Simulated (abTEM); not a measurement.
# Monolayer PtS₂ in a transmission electron microscope

Monolayer PtS₂, with a = 3.574 Å in the plane. Simulated picture (abTEM, multislice) for a parallel beam of 60 keV electrons through the single layer, with a spherical aberration of −15 µm and a 35 mrad aperture. Underfocus counts as positive. On the right, the intensity at the marked columns in five pictures at separate settings of the focus.

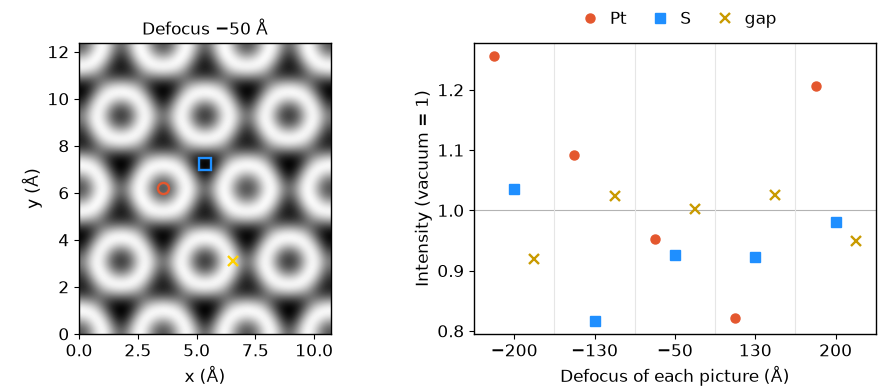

The Pt column is dark at a defocus of 130 Å (0.82 of the vacuum level) and bright at −200 Å (1.26). Whether atoms look dark or bright is a matter of focus, which is why such pictures are read beside a simulation. In the picture shown, the darkest of these places is the S column (0.93) and the brightest the gap (1.00).

The run (abTEM, HRTEM image, PtS2) took 7.6 s on 1 thread of Arm Neoverse N1, shared host.
